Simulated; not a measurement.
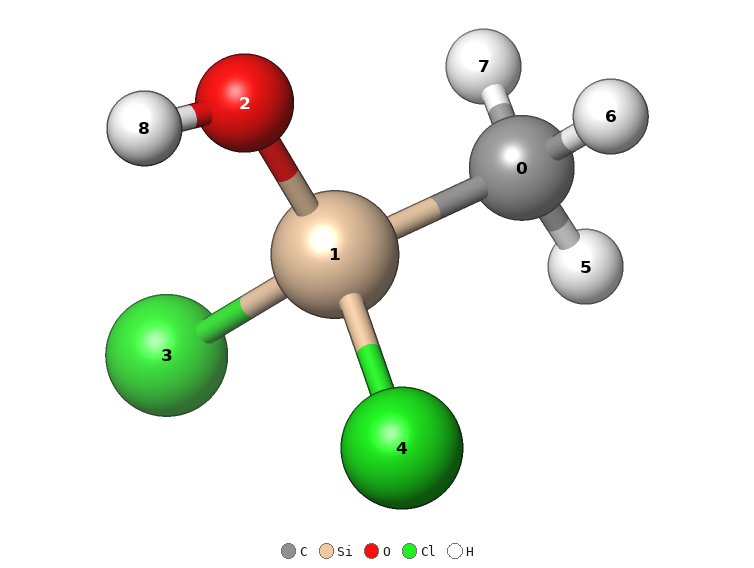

The picture shows the input geometry. Atoms are numbered from 0, in the order of the input.

The calculation was set up as follows.

```yaml
crystal:
  periodic: [false, false, false]
  atoms:
    - {symbol: C, position_ang: [-1.218041, 0.372375, 0.073448]}
    - {symbol: Si, position_ang: [0.514635, -0.154083, -0.236698]}
    - {symbol: O, position_ang: [1.240507, -0.422241, 1.193390]}
    - {symbol: Cl, position_ang: [0.569850, -1.856275, -1.380361]}
    - {symbol: Cl, position_ang: [1.540075, 1.280836, -1.284523]}
    - {symbol: H, position_ang: [-1.734114, 0.561518, -0.869002]}
    - {symbol: H, position_ang: [-1.228010, 1.286851, 0.670090]}
    - {symbol: H, position_ang: [-1.752772, -0.409215, 0.617067]}
    - {symbol: H, position_ang: [2.156369, -0.706167, 1.199491]}
basis:
  gaussian: {orbitals: "6-31G*"}
hamiltonian: {xc: {name: BLYP}}
md: {timestep: 0.5 fs, n_steps: 30, ensemble: nve, temperature: 500, initial_velocities: maxwell_boltzmann, seed: 18}
```

Command:

```sh
dft run in.yaml --threads 4 --pin off --events-out ev --progress --plain --max-ram 10444MiB
```

Result (its end):

```
mean field -36073.37788425 eV, -1325.6721858325 hartree, gradient 2.1e-5 eV, S^2 0.000000; 1 other end points of the search recorded, 0 dependent functions left out
the calculation of the forces begins
reference -36073.37820464 eV, -1325.6721976066 hartree; 33, 33 occupied and 62, 62 virtual orbitals, 1138 factors
md step    30: t =    15.00 fs  T =   314.8 K  F+E_penalty+E_count = -36073.37788425 eV  E_kin = 0.284814 eV  conserved = -36073.09307046 eV  (29 SCF iters)
Total energy: -36073.37820464 eV, -1325.6721976066 hartree
Atom 0 at    -1.229050     0.341730     0.066874 Å, force     0.022939    -0.527355     0.321657 eV/Å
Atom 1 at     0.533886    -0.106411    -0.265093 Å, force     0.582491    -1.289538     0.977374 eV/Å
Atom 2 at     1.223690    -0.537149     1.205172 Å, force    -0.122311     0.523221     0.156116 eV/Å
Atom 3 at     0.552275    -1.889126    -1.343367 Å, force     0.043450    -0.233714    -0.520784 eV/Å
Atom 4 at     1.553027     1.341342    -1.311383 Å, force     0.330388     0.434992    -0.213484 eV/Å
Atom 5 at    -1.789794     0.616617    -0.823062 Å, force    -0.164985    -0.131433    -0.483078 eV/Å
Atom 6 at    -1.198606     1.235929     0.688563 Å, force    -0.324052     0.119907     0.635973 eV/Å
Atom 7 at    -1.695377    -0.558520     0.559571 Å, force     0.132402     0.904507    -0.133319 eV/Å
Atom 8 at     2.149584    -0.672896     1.518617 Å, force    -0.500322     0.199414    -0.740454 eV/Å
Dipole moment:    -0.036887     0.180652     0.347537 e Å
```

The run converged.

Time and hardware: the calculation behind this (9 atoms in its input) took 33 s of wall time on 4 threads of Arm Neoverse V1. The host was shared, so the time is rough. The program was a development build.
